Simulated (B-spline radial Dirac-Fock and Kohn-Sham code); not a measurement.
Neutral Np ([Rn] 5f3 6d1 7s2 7p1), which is not the ground configuration. Method: the spherical Dirac–Fock density (average of configuration) (computed with a B-spline radial code).

Predict the main features of the following plot. The X-ray form factor f against Q.

f starts at 93, the number of electrons, falls to half near Q = 8.79 Å⁻¹, and is 55.5 at Q = 6.41 Å⁻¹ and 38.3 at Q = 11.6 Å⁻¹. The initial fall is set by Σ⟨r²⟩ = 125 bohr².

Here it is:

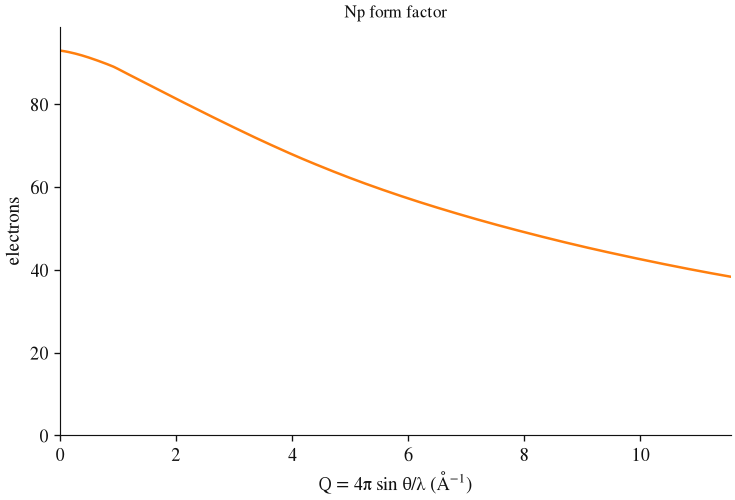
